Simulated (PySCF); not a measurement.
TiSF2: frequency calculation

The run: frequency calculation of TiSF2. Method and program: RKS-based PBE0, Ti def2-SVP, S def2-SVP, F def2-SVP; non-relativistic Hamiltonian; density fitting (PySCF 2.14.0).

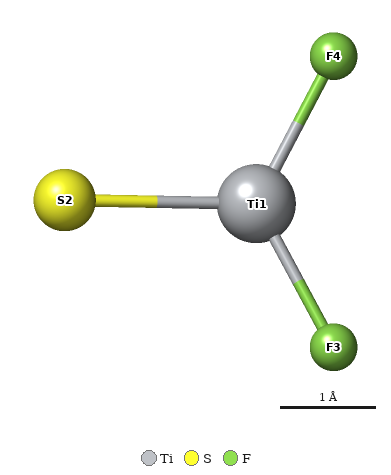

**Figure 1.** The input geometry (ball-and-stick view, seen on its broad side; atoms are numbered from 1 in the order of the input). Sticks mark near contacts.

## Input
```python
from pyscf import gto, scf, dft
mol = gto.M(atom='''
Ti     0.144717     0.250220    -0.148977
S     -0.868518    -1.502170     0.173458
F      1.883266     0.180321     0.063985
F     -0.783490     1.722056     0.062969''',
    basis={'Ti': 'def2-SVP', 'S': 'def2-SVP', 'F': 'def2-SVP'},
    charge=0, spin=0)
mf = dft.RKS(mol, xc='PBE0')
mf.grids.atom_grid = (75, 302)
aux = {'Ti': 'def2-universal-JKFIT', 'S': 'def2-universal-JKFIT', 'F': 'def2-universal-JKFIT'}
mf = mf.density_fit(auxbasis=aux)
mf.conv_tol = 1e-09
mf.diis_space = 10
mf.max_cycle = 60
mf.verbose = 4
mf.kernel()
```

The script is an equivalent of the set-up of the self-consistent field. The run itself was carried out by a driver, which started from the orbitals of the step before it where there was one and computed the further properties.

Machine: 2 threads of Arm Neoverse N1, 98 GiB of memory available, shared host.

Command:
```bash
OMP_NUM_THREADS=2 python axn.py task.json out
```

## Output
```
init E= -1446.58281115759
  HOMO = -0.280117381633231  LUMO = -0.134664590832476  gap/eV = 3.95797
cycle= 1 E= -1446.58281115757  delta_E= 1.8e-11  |g|= 8.89e-06  |ddm|= 8.43e-06
  HOMO = -0.280118083314255  LUMO = -0.134661589378672  gap/eV = 3.95807
Extra cycle  E= -1446.5828111572  delta_E= 3.72e-10  |g|= 3.72e-05  |ddm|= 3.5e-05
converged SCF energy = -1446.5828111572
```

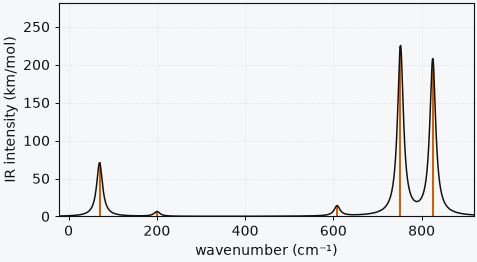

**Figure 2.** Harmonic infrared spectrum, unscaled: sticks (degenerate modes added up, dark ones marked on the axis) with a Lorentzian envelope of 16 cm⁻¹ full width, scaled to the tallest stick. 6 modes from 70 to 825 cm⁻¹, none imaginary. The strongest line is at 752 cm⁻¹ (225 km/mol). All modes, in cm⁻¹ (km/mol): 70 (72), 200 (1.6), 201 (4.7), 608 (13.5), 752 (225), 825 (208).

## Summary

- outcome: converged
- total energy: −1446.582811 hartree
- HOMO: −7.62 eV
- LUMO: −3.66 eV
- zero-point energy: 0.006052 hartree
- dipole moment: 2.36 D
- wavenumbers, lowest and highest: 70 and 825 cm⁻¹
- wall time: 53 s (CPU time 90 s)
- peak memory: 0.91 GiB
